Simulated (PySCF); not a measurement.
**C5H7BCl2: runs on many settings**

Which settings matter for C5H7BCl2 (`C=C(C)/C=C\B(Cl)Cl`)?

Programs: PySCF 2.14.0, with density-fitted response routines of our own. Each step states its level of theory. These are calculated values for one molecule in the gas phase, unless marked as measured. Atoms count from 0, in the outputs and in this text.

1 further run of the same task is left out (it didn't finish).

## (1) The molecule as given

15 atoms, charge 0, multiplicity 1; geometry from: GFN2-xTB.

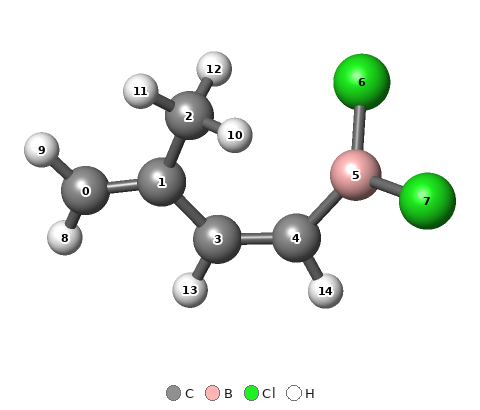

The starting geometry (carbon grey, boron pink, chlorine green, hydrogen white), atoms numbered.

## (2) Indirect couplings: BP86/3-21G

The job: settings as JSON, then the geometry in Å.

```
{"job": {"kind": "j", "xc": "BP86", "basis": "3-21G", "grid": 4}, "charge": 0, "multiplicity": 1}
C     -2.305078     0.336791    -0.068353
C     -0.992619     0.130264     0.071218
C     -0.259592     0.610798     1.285054
C     -0.280590    -0.592737    -0.969078
C      1.040122    -0.802463    -1.086096
B      2.264592    -0.267183    -0.298807
Cl     2.632065     1.414325    -0.170107
Cl     3.438759    -1.383853     0.308275
H     -2.843632     0.006135    -0.940316
H     -2.879823     0.861756     0.675206
H      0.471749    -0.127132     1.611200
H     -0.955618     0.803107     2.097288
H      0.271544     1.534072     1.063021
H     -0.934209    -1.044851    -1.706389
H      1.327916    -1.471038    -1.894029
```

With the program's defaults for keys left out, this is: BP86/3-21G indirect spin-spin coupling, non-relativistic, gas phase.

Command:

```bash
OMP_NUM_THREADS=1 python probes_run.py task.json out
```

The driver reads the jobs from task.json and runs them one after another.

The program printed:

```text
coarse grid: 14104 points
cycle   1  E = -1134.3018509696  dE =  1.803e-01  |g| = 4.886e-01  |ddm| = 4.093e+00
cycle   2  E = -1134.2356734011  dE =  6.618e-02  |g| = 6.793e-01  |ddm| = 1.506e+00
cycle   3  E = -1134.3617701991  dE = -1.261e-01  |g| = 1.471e-01  |ddm| = 9.690e-01
cycle   4  E = -1134.3681344938  dE = -6.364e-03  |g| = 7.276e-02  |ddm| = 2.736e-01
cycle   5  E = -1134.3696473526  dE = -1.513e-03  |g| = 1.317e-02  |ddm| = 8.600e-02
cycle   6  E = -1134.3696878629  dE = -4.051e-05  |g| = 6.832e-03  |ddm| = 2.540e-02
cycle   7  E = -1134.3697004899  dE = -1.263e-05  |g| = 1.810e-03  |ddm| = 8.751e-03
cycle   8  E = -1134.3697012668  dE = -7.769e-07  |g| = 8.212e-04  |ddm| = 3.240e-03
final grid: 338480 points
cycle   9  E = -1134.4596601066  dE = -3.237e-05  |g| = 7.711e-03  |ddm| = 3.038e-02
cycle  10  E = -1134.4596391288  dE =  2.098e-05  |g| = 1.118e-02  |ddm| = 2.501e-02
cycle  11  E = -1134.4596753038  dE = -3.617e-05  |g| = 2.112e-03  |ddm| = 1.708e-02
cycle  12  E = -1134.4596765768  dE = -1.273e-06  |g| = 5.136e-04  |ddm| = 2.770e-03
cycle  13  E = -1134.4596766993  dE = -1.226e-07  |g| = 2.242e-04  |ddm| = 9.016e-04
cycle  14  E = -1134.4596767128  dE = -1.350e-08  |g| = 8.751e-05  |ddm| = 3.390e-04
cycle  15  E = -1134.4596766885  dE =  2.429e-08  |g| = 1.637e-05  |ddm| = 1.141e-04
cycle  16  E = -1134.4596766886  dE = -7.935e-11  |g| = 2.424e-06  |ddm| = 2.651e-05
converged SCF energy = -1134.4596766886

Indirect spin-spin couplings (Hz)
  i      j    bonds     total        FC       PSO       DSO        SD
  0 C    1 C    1     55.429    61.383    -6.160     0.206         -
  0 C    2 C    2     -0.046     0.172    -0.187    -0.032         -
  0 C    3 C    2     -0.539    -0.597     0.069    -0.012         -
  0 C    4 C    3      5.918     5.513     0.478    -0.073         -
  0 C    5 B    4     -0.207    -0.269     0.085    -0.040     0.017
  0 C    8 H    1    109.986   108.956     0.285     0.745         -
  0 C    9 H    1    111.067   110.035     0.294     0.738         -
  0 C   10 H    3      4.445     4.747     0.104    -0.405         -
  0 C   11 H    3      4.435     4.671    -0.284     0.048         -
  0 C   12 H    3      4.862     5.130    -0.025    -0.243         -
  0 C   13 H    3      3.913     4.022    -0.189     0.080         -
  0 C   14 H    4     -1.222    -1.153     0.214    -0.283         -
  1 C    2 C    1     32.570    33.101    -0.780     0.249         -
  1 C    3 C    1     41.605    43.457    -2.132     0.281         -
  1 C    4 C    2     -1.368    -1.320    -0.053     0.005         -
  1 C    5 B    3      2.443     2.429    -0.043     0.070    -0.013
  1 C    8 H    2     -3.781    -2.056    -1.349    -0.375         -
  1 C    9 H    2     -3.688    -2.023    -1.294    -0.371         -
  1 C   10 H    2     -4.669    -4.679    -0.039     0.048         -
  1 C   11 H    2     -3.623    -3.372    -0.208    -0.043         -
  1 C   12 H    2     -6.017    -6.146     0.070     0.059         -
  1 C   13 H    2      0.846     1.415    -0.484    -0.085         -
  1 C   14 H    3      8.093     8.388     0.057    -0.352         -
  2 C    3 C    2      1.201     1.365    -0.175     0.011         -
  2 C    4 C    3      1.386     1.401    -0.043     0.028         -
  2 C    8 H    3      6.421     6.781     0.111    -0.472         -
  2 C    9 H    3      4.409     4.459    -0.077     0.027         -
  2 C   10 H    1     96.308    94.228     1.140     0.940         -
  2 C   11 H    1     97.018    95.078     1.106     0.834         -
  2 C   12 H    1     98.124    96.160     1.042     0.922         -
  2 C   13 H    3      3.117     3.382     0.149    -0.414         -
  2 C   14 H    4     -0.535    -0.367     0.126    -0.293         -
  3 C    4 C    1     54.886    60.722    -6.065     0.229         -
  3 C    5 B    2     -0.193    -0.229    -0.002     0.030     0.008
  3 C    8 H    3      6.212     6.202    -0.100     0.110         -
  3 C    9 H    3      8.646     8.991     0.099    -0.444         -
  3 C   10 H    3      2.317     2.326    -0.160     0.151         -
  3 C   11 H    3      4.514     4.756     0.129    -0.371         -
  3 C   12 H    3      1.015     1.140    -0.089    -0.035         -
  3 C   13 H    1    108.685   107.488     0.150     1.047         -
  3 C   14 H    2     -6.630    -5.104    -1.299    -0.227         -
  4 C    5 B    1     65.299    66.098    -1.276     0.365     0.112
  4 C    8 H    4     -1.043    -1.040     0.205    -0.209         -
  4 C   10 H    4     -0.199    -0.357    -0.152     0.311         -
  4 C   12 H    4     -0.990    -0.962    -0.098     0.071         -
  4 C   13 H    2     -3.249    -1.797    -1.159    -0.293         -
  4 C   14 H    1    102.406   100.803     0.557     1.045         -
  5 B   10 H    5      0.683    -0.013    -0.146     0.873    -0.030
  5 B   12 H    5      0.351     0.044    -0.122     0.427     0.002
  5 B   13 H    3      8.193     8.275     0.237    -0.343     0.023
  5 B   14 H    2      1.730     1.497     0.032     0.153     0.048
  8 H    9 H    2     -4.054    -2.326     1.446    -3.174         -
  8 H   10 H    4     -0.808     0.226     0.604    -1.639         -
  8 H   11 H    4     -1.233    -0.124     0.497    -1.606         -
  8 H   12 H    4     -3.251    -2.280     0.521    -1.491         -
  8 H   13 H    4      0.363    -0.699    -0.779     1.841         -
  8 H   14 H    5      0.217     0.534     0.287    -0.604         -
  9 H   10 H    4     -1.388    -0.577     0.495    -1.306         -
  9 H   12 H    4     -2.601    -2.261     0.164    -0.504         -
  9 H   13 H    4     -1.440    -0.372     0.533    -1.601         -
 10 H   11 H    2    -11.882   -10.813     0.961    -2.029         -
 10 H   12 H    2    -13.493   -12.931     1.017    -1.579         -
 10 H   13 H    4     -1.106    -0.307     0.523    -1.322         -
 10 H   14 H    5     -0.254     0.189     0.359    -0.803         -
 11 H   12 H    2    -13.570   -12.631     1.051    -1.990         -
 11 H   13 H    4     -0.175     0.756     0.674    -1.605         -
 11 H   14 H    5     -1.038    -0.205     0.589    -1.422         -
 12 H   13 H    4     -1.605    -0.719     0.602    -1.488         -
 12 H   14 H    5     -0.384     0.313     0.461    -1.158         -
 13 H   14 H    3     10.276    10.427    -0.416     0.265         -
```

Wall time 23 s (1 thread of Intel Xeon Platinum 8488C, shared host).

This basis has no tight s functions, so the Fermi-contact terms are rough.

Beyond four bonds or across contacts, the largest of 1 Hz or more: H11–H14 -1.0 Hz.

Couplings of 1 Hz or more over one to four bonds, nine at most for each number, with means over like pairs (isotopes 11B, 13C, 1H):

```tsv
pair	bonds	J (Hz)	Fermi contact (Hz)	dihedral (°)
C0–H9	1	111.1	110.0	–
C0–H8	1	110.0	109.0	–
C3–H13	1	108.7	107.5	–
C4–H14	1	102.4	100.8	–
C2–H10	1	97.2	95.2	–
C4–B5	1	65.3	66.1	–
C0–C1	1	55.4	61.4	–
C3–C4	1	54.9	60.7	–
C1–C3	1	41.6	43.5	–
H10–H11	2	-13.0	-12.1	–
C3–H14	2	-6.6	-5.1	–
C1–H10	2	-4.8	-4.7	–
H8–H9	2	-4.1	-2.3	–
C1–H8	2	-3.8	-2.1	–
C1–H9	2	-3.7	-2.0	–
C4–H13	2	-3.2	-1.8	–
B5–H14	2	1.7	1.5	–
C1–C4	2	-1.4	-1.3	–
H13–H14	3	10.3	10.4	-4
C3–H9	3	8.6	9.0	180
B5–H13	3	8.2	8.3	176
C1–H14	3	8.1	8.4	173
C2–H8	3	6.4	6.8	179
C3–H8	3	6.2	6.2	-2
C0–C4	3	5.9	5.5	173
C0–H10	3	4.6	4.8	–
C2–H9	3	4.4	4.5	1
H8–H10	4	-1.8	-0.7	–
H9–H13	4	-1.4	-0.4	–
H9–H10	4	-1.3	-0.9	–
C0–H14	4	-1.2	-1.2	–
C4–H8	4	-1.0	-1.0	–
```

The spin-dipole term was solved for some atoms only; pairs without it lack that part.

The response was solved for the nuclei of B, C, H alone, so couplings that need other nuclei can be missing.

Quadrupole couplings from the field gradients of the same density:

```tsv
atom	isotope	eQq/h (MHz)	η
Cl6	35Cl	-34.6	0.74
Cl7	35Cl	-34.5	0.73
B5	11B	2.267	0.91
```

## (3) Indirect couplings: PBE/def2-SVP

Same as in step 2 but for these lines:

```diff
@@ -1,2 +1,2 @@
-{"job": {"kind": "j", "xc": "BP86", "basis": "3-21G", "grid": 4}, "charge": 0, "multiplicity": 1}
+{"job": {"kind": "j", "xc": "PBE", "basis": "def2-SVP"}, "charge": 0, "multiplicity": 1}
 C     -2.305078     0.336791    -0.068353
```

Level: PBE/def2-SVP indirect spin-spin coupling, non-relativistic, gas phase.

The program printed:

```text
coarse grid: 14104 points
cycle   1  E = -1138.6671741636  dE =  7.271e-01  |g| = 5.245e-01  |ddm| = 4.368e+00
cycle   2  E = -1138.5985776685  dE =  6.860e-02  |g| = 7.147e-01  |ddm| = 1.548e+00
cycle   3  E = -1138.7441257580  dE = -1.455e-01  |g| = 1.044e-01  |ddm| = 1.015e+00
cycle   4  E = -1138.7460162816  dE = -1.891e-03  |g| = 7.865e-02  |ddm| = 2.308e-01
cycle   5  E = -1138.7477586116  dE = -1.742e-03  |g| = 1.926e-02  |ddm| = 9.710e-02
cycle   6  E = -1138.7478243436  dE = -6.573e-05  |g| = 1.096e-02  |ddm| = 2.754e-02
cycle   7  E = -1138.7478587821  dE = -3.444e-05  |g| = 1.686e-03  |ddm| = 1.236e-02
cycle   8  E = -1138.7478595324  dE = -7.504e-07  |g| = 3.356e-04  |ddm| = 2.313e-03
final grid: 128344 points
cycle   9  E = -1138.9144174073  dE = -4.362e-05  |g| = 1.238e-02  |ddm| = 5.660e-02
cycle  10  E = -1138.9143663361  dE =  5.107e-05  |g| = 1.802e-02  |ddm| = 3.597e-02
cycle  11  E = -1138.9144591455  dE = -9.281e-05  |g| = 2.905e-03  |ddm| = 2.457e-02
cycle  12  E = -1138.9144613769  dE = -2.231e-06  |g| = 7.783e-04  |ddm| = 3.775e-03
cycle  13  E = -1138.9144615317  dE = -1.548e-07  |g| = 1.661e-04  |ddm| = 9.589e-04
cycle  14  E = -1138.9144615382  dE = -6.544e-09  |g| = 6.249e-05  |ddm| = 2.590e-04
cycle  15  E = -1138.9144615393  dE = -1.069e-09  |g| = 1.768e-05  |ddm| = 8.791e-05
cycle  16  E = -1138.9144615393  dE = -3.797e-11  |g| = 1.405e-05  |ddm| = 3.500e-05
converged SCF energy = -1138.9144615393

Indirect spin-spin couplings (Hz)
  i      j    bonds     total        FC       PSO       DSO        SD
  0 C    1 C    1    183.535   191.518    -8.181     0.198         -
  0 C    2 C    2      3.174     3.422    -0.214    -0.034         -
  0 C    3 C    2      2.096     2.001     0.109    -0.014         -
  0 C    4 C    3     12.572    12.077     0.570    -0.075         -
  0 C    5 B    4     -1.072    -1.159     0.105    -0.040     0.022
  0 C    8 H    1    208.174   207.464     0.023     0.687         -
  0 C    9 H    1    210.214   209.485     0.049     0.680         -
  0 C   10 H    3      7.177     7.371     0.221    -0.415         -
  0 C   11 H    3      6.856     7.096    -0.280     0.040         -
  0 C   12 H    3      7.519     7.710     0.061    -0.252         -
  0 C   13 H    3      5.629     5.758    -0.199     0.070         -
  0 C   14 H    4     -1.755    -1.802     0.335    -0.288         -
  1 C    2 C    1     92.187    93.063    -1.122     0.246         -
  1 C    3 C    1    125.762   128.307    -2.821     0.276         -
  1 C    4 C    2     -1.280    -1.264    -0.019     0.003         -
  1 C    5 B    3      6.084     6.087    -0.059     0.072    -0.015
  1 C    8 H    2     -3.499    -1.695    -1.403    -0.400         -
  1 C    9 H    2     -3.370    -1.606    -1.370    -0.394         -
  1 C   10 H    2     -7.688    -7.667    -0.056     0.035         -
  1 C   11 H    2     -5.842    -5.587    -0.196    -0.058         -
  1 C   12 H    2    -10.652   -10.759     0.059     0.047         -
  1 C   13 H    2      2.885     3.490    -0.497    -0.107         -
  1 C   14 H    3     12.799    13.006     0.153    -0.361         -
  2 C    3 C    2      5.058     5.250    -0.202     0.010         -
  2 C    4 C    3      3.531     3.548    -0.045     0.028         -
  2 C    5 B    4     -0.413    -0.456    -0.055     0.115    -0.017
  2 C    8 H    3     10.304    10.533     0.252    -0.481         -
  2 C    9 H    3      6.807     6.854    -0.067     0.020         -
  2 C   10 H    1    160.277   158.517     0.881     0.879         -
  2 C   11 H    1    166.855   165.210     0.872     0.773         -
  2 C   12 H    1    161.975   160.334     0.776     0.865         -
  2 C   13 H    3      5.396     5.568     0.251    -0.423         -
  2 C   14 H    4     -0.604    -0.518     0.213    -0.299         -
  3 C    4 C    1    170.354   178.331    -8.195     0.219         -
  3 C    5 B    2      0.427     0.348     0.027     0.032     0.021
  3 C    8 H    3      9.266     9.286    -0.122     0.103         -
  3 C    9 H    3     12.992    13.213     0.232    -0.453         -
  3 C   10 H    3      3.748     3.769    -0.167     0.147         -
  3 C   11 H    3      7.468     7.614     0.232    -0.378         -
  3 C   12 H    3      1.627     1.724    -0.057    -0.040         -
  3 C   13 H    1    206.958   206.103    -0.125     0.981         -
  3 C   14 H    2     -8.916    -7.240    -1.422    -0.254         -
  4 C    5 B    1    171.549   172.585    -1.652     0.376     0.241
  4 C    8 H    4     -1.291    -1.361     0.285    -0.215         -
  4 C    9 H    4      0.336     0.377     0.280    -0.321         -
  4 C   10 H    4     -0.330    -0.413    -0.231     0.315         -
  4 C   11 H    4      0.185     0.272     0.199    -0.286         -
  4 C   12 H    4     -1.445    -1.403    -0.113     0.071         -
  4 C   13 H    2     -4.303    -2.767    -1.209    -0.327         -
  4 C   14 H    1    186.073   184.770     0.339     0.963         -
  5 B    8 H    5      0.295     0.299     0.164    -0.167    -0.001
  5 B    9 H    5      0.336     0.329     0.183    -0.181     0.005
  5 B   10 H    5      0.579     0.077    -0.367     0.891    -0.022
  5 B   11 H    5     -0.174    -0.210     0.192    -0.153    -0.003
  5 B   12 H    5      0.336     0.125    -0.223     0.432     0.002
  5 B   13 H    3     12.677    12.621     0.374    -0.346     0.027
  5 B   14 H    2      1.677     1.484     0.006     0.147     0.041
  8 H    9 H    2     -2.440    -1.715     2.610    -3.335         -
  8 H   10 H    4     -0.327     0.196     1.148    -1.672         -
  8 H   11 H    4     -0.634    -0.030     1.038    -1.641         -
  8 H   12 H    4     -2.978    -2.496     1.043    -1.524         -
  8 H   14 H    5      0.454     0.574     0.500    -0.620         -
  9 H   10 H    4     -1.019    -0.629     0.952    -1.342         -
  9 H   12 H    4     -2.464    -2.348     0.417    -0.533         -
  9 H   13 H    4     -0.977    -0.402     1.066    -1.641         -
  9 H   14 H    5      0.428     0.793     0.893    -1.258         -
 10 H   11 H    2    -10.644   -10.377     1.917    -2.184         -
 10 H   12 H    2    -12.446   -12.503     1.799    -1.742         -
 10 H   13 H    4     -0.664    -0.253     0.945    -1.355         -
 11 H   12 H    2    -12.494   -12.285     1.941    -2.151         -
 11 H   13 H    4      0.358     0.840     1.155    -1.637         -
 11 H   14 H    5     -0.658    -0.222     1.011    -1.448         -
 12 H   13 H    4     -1.233    -0.785     1.072    -1.521         -
 13 H   14 H    3     10.268    10.358    -0.282     0.192         -
```

Run time: 45 s. Hardware: 1 thread of Intel Xeon Platinum 8488C, shared host.

This basis has no tight s functions, so the Fermi-contact terms are rough.

Key values: J(C0,H9) 210.2 Hz, J(C0,H8) 208.2 Hz, J(C3,H13) 207.0 Hz (means over like pairs).

(Part 1 of 2 ends here.)
